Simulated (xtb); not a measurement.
# SnSiH4OF2 (SMILES [OH][Sn]([F])([F])[SiH3]): GFN2-xTB

We compute a structure relaxation of SnSiH4OF2. 

Program for the calculation: xtb 6.7.1.

5 further runs of the same task are left out: 5 set aside as unsound or not needed.

### 1 The molecule

SnSiH4OF2 has 9 atoms, charge 0, and is taken as a singlet. SMILES: `[OH][Sn]([F])([F])[SiH3]`. All atoms were displaced at random from a relaxed shape. The run starts from this shape.

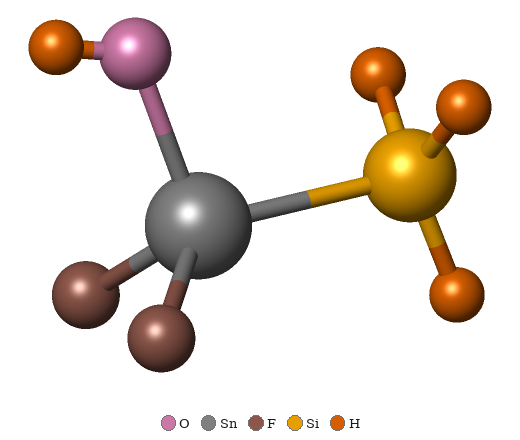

The structure, seen from a chosen angle (oxygen pink, tin grey, fluorine brown, silicon amber, hydrogen orange).

### 2 A structure relaxation at GFN2-xTB

Contents of .CHRG:

```
0
```

Contents of .UHF:

```
0
```

Contents of coord:

```
$coord
      0.950683418777      3.629351303173     -1.153980155264  o
      1.326417664136     -0.243037676888     -0.948245672076  sn
      4.598610729754     -1.034473875143      0.461660092246  f
      1.804027044874     -1.350247110568     -4.892387553089  f
     -2.406868575891     -1.404690120218      1.705251060340  si
      2.209448887651      4.495885217620     -1.868882445471  h
     -2.165663933344     -4.148043329860      1.984949424046  h
     -4.443256345049     -0.247421841497      0.541992349804  h
     -1.921605804348      0.298142090682      4.117354177596  h
$end
```

Run with:

```sh
$ xtb -o tight --gfn 2 -- coord | tee xtb.out
```

Log:

```text
* xtb version 6.7.1
[...]
          :  # basis functions                  36          :
[...]
          :  # electrons                        32          :
[...]
          :  Hamiltonian                  GFN2-xTB          :
[...]
          :  net charge                          0          :
          :  unpaired electrons                  0          :
[...]
   *** convergence criteria satisfied after 18 iterations ***
[...]
   *** GEOMETRY OPTIMIZATION CONVERGED AFTER 22 ITERATIONS ***
[...]
   *** convergence criteria satisfied after 3 iterations ***
[...]
         ::                     SUMMARY                     ::
         :::::::::::::::::::::::::::::::::::::::::::::::::::::
         :: total energy             -19.486399399519 Eh    ::
         :: gradient norm              0.000109688318 Eh/a0 ::
         :: HOMO-LUMO gap              2.672815669464 eV    ::
         ::.................................................::
         :: SCC energy               -19.536823282251 Eh    ::
         :: -> isotropic ES            0.087552835953 Eh    ::
         :: -> anisotropic ES         -0.003461720531 Eh    ::
         :: -> anisotropic XC         -0.003821089786 Eh    ::
         :: -> dispersion             -0.005152276020 Eh    ::
         :: repulsion energy           0.050423882732 Eh    ::
         :: add. restraining           0.000000000000 Eh    ::
         :: total charge               0.000000000000 e     ::
         :::::::::::::::::::::::::::::::::::::::::::::::::::::
[...]
        16        2.0000           -0.4204196             -11.4402 (HOMO)
        17                         -0.3221954              -8.7674 (LUMO)
[...]
     #   Z          covCN         q      C6AA      α(0)
     1   8 o        1.574    -0.558    24.223     6.641
     2  50 sn       3.100     0.497   358.626    36.970
     3   9 f        0.699    -0.368    13.143     4.281
     4   9 f        0.699    -0.361    13.052     4.266
     5  14 si       3.683     0.507    97.112    18.879
     6   1 h        0.813     0.303     0.710     1.322
     7   1 h        0.918    -0.018     3.384     2.877
     8   1 h        0.919    -0.003     3.119     2.762
     9   1 h        0.920     0.001     3.034     2.724
[...]
molecular dipole:
                 x           y           z       tot (Debye)
 q only:       -2.822      -0.575       1.979
   full:       -2.869      -0.521       1.977       8.954
molecular quadrupole (traceless):
[...]
          | TOTAL ENERGY              -19.486399399519 Eh   |
          | GRADIENT NORM               0.000109688318 Eh/α |
          | HOMO-LUMO GAP               2.672815669464 eV   |
           -------------------------------------------------
[...]
```

Standard error:

```text
normal termination of xtb
```

It took 0.25 s on 1 thread of Intel Xeon at 2.50GHz (Skylake/Cascade Lake), shared host.

The path in brief:

| step | energy from the first frame kept (eV) |
| --- | --- |
| 0 | 0.0000 |
| 1 | -0.4103 |
| 2 | -0.4651 |
| 3 | -0.4987 |
| 4 | -0.5023 |
| 5 | -0.5033 |
| 6 | -0.5036 |
| 7 | -0.5040 |
| 8 | -0.5041 |
| 9 | -0.5042 |
| 10 | -0.5043 |
| 11 | -0.5043 |
| 12 | -0.5044 |
| 13 | -0.5044 |
| 14 | -0.5045 |
| 15 | -0.5046 |
| 16 | -0.5046 |
| 17 | -0.5046 |
| 18 | -0.5047 |
| 19 | -0.5047 |
| 20 | -0.5047 |
| 21 | -0.5047 |

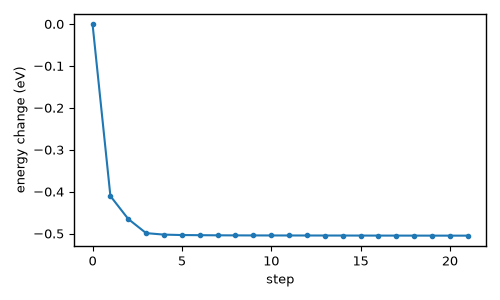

Energy along the run.

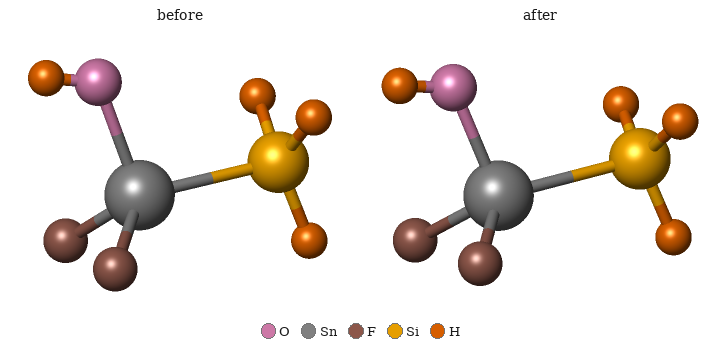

Before and after, at one scale.

After the run. Bond lengths: O1–Sn2 1.998 Å, Sn2–F3 2.038 Å, Sn2–F4 2.040 Å, Sn2–Si5 2.583 Å, O1–H6 0.955 Å, Si5–H7 1.464 Å, Si5–H8 1.460 Å, Si5–H9 1.459 Å. Some angles: O1–Sn2–F3 103.4°, O1–Sn2–F4 103.1°, O1–Sn2–Si5 102.7°, F3–Sn2–F4 103.2°, F3–Sn2–Si5 117.6°, F4–Sn2–Si5 124.0°, Sn2–O1–H6 118.1°, Sn2–Si5–H7 103.6°, Sn2–Si5–H8 103.2°, Sn2–Si5–H9 103.0°.

### 3 Summary of results

Level: GFN2-xTB.

| quantity | value |
| --- | --- |
| total energy at the end | -19.48640 Eh |
| dipole moment | 8.95 D |
| HOMO energy | -11.44 eV |
| LUMO energy | -8.77 eV |
| HOMO–LUMO gap | 2.67 eV |
| dispersion energy | -13.53 kJ/mol |
| mean polarisability (D4 model) | 80.7 bohr³ |

In words: At the final geometry: Bond lengths: O1–Sn2 1.998 Å, Sn2–F3 2.038 Å, Sn2–F4 2.040 Å, Sn2–Si5 2.583 Å, O1–H6 0.955 Å, Si5–H7 1.464 Å, Si5–H8 1.460 Å, Si5–H9 1.459 Å. Some angles: O1–Sn2–F3 103.4°, O1–Sn2–F4 103.1°, O1–Sn2–Si5 102.7°, F3–Sn2–F4 103.2°, F3–Sn2–Si5 117.6°, F4–Sn2–Si5 124.0°, Sn2–O1–H6 118.1°, Sn2–Si5–H7 103.6°, Sn2–Si5–H8 103.2°, Sn2–Si5–H9 103.0°. The optimisation took 22 steps and changed the energy by -0.505 eV.
